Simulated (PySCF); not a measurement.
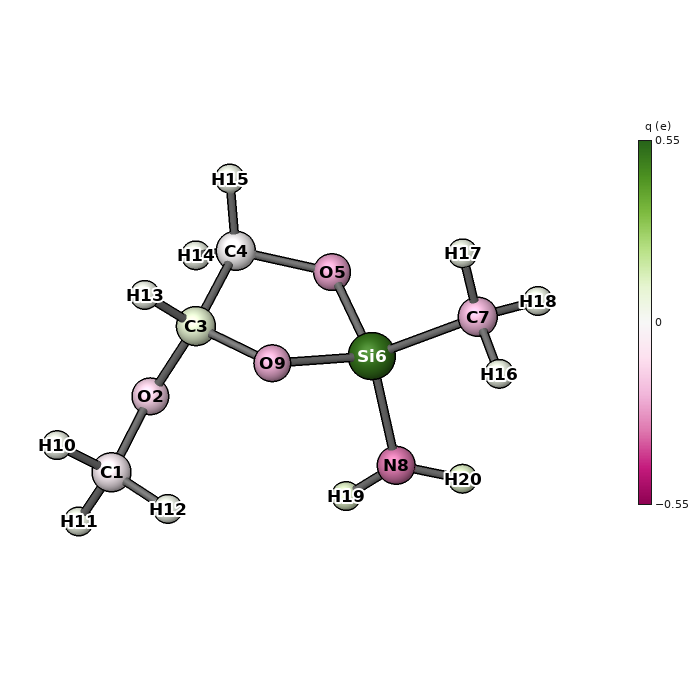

Atoms are coloured by their Hirshfeld charges. The computed structure is the end point of a GFN2-xTB optimisation. No frequency run is at hand to confirm it as a minimum. Method: PBE0/pcSseg-1, gas phase (PySCF 2.14.0).

List the Hirshfeld charges.

```
atom  value (e)
  C1      −0.05
  O2      −0.14
  C3       0.10
  C4      −0.01
  O5      −0.25
 Si6       0.51
  C7      −0.21
  N8      −0.32
  O9      −0.24
 H10       0.04
 H11       0.05
 H12       0.04
 H13       0.03
 H14       0.04
 H15       0.04
 H16       0.05
 H17       0.05
 H18       0.05
 H19       0.12
 H20       0.12
```

The geometry is semi-empirical. Around Si such bond lengths and angles can be off by a tenth of an ångström or more and by several degrees, and values that hang on the shape move with them.

The PBE0/pcSseg-1 NMR shielding run behind this (20 atoms in its input) needed 60 s on one thread of Arm Neoverse V1, with a peak memory of 1 GiB. The host was shared, so the time is rough.
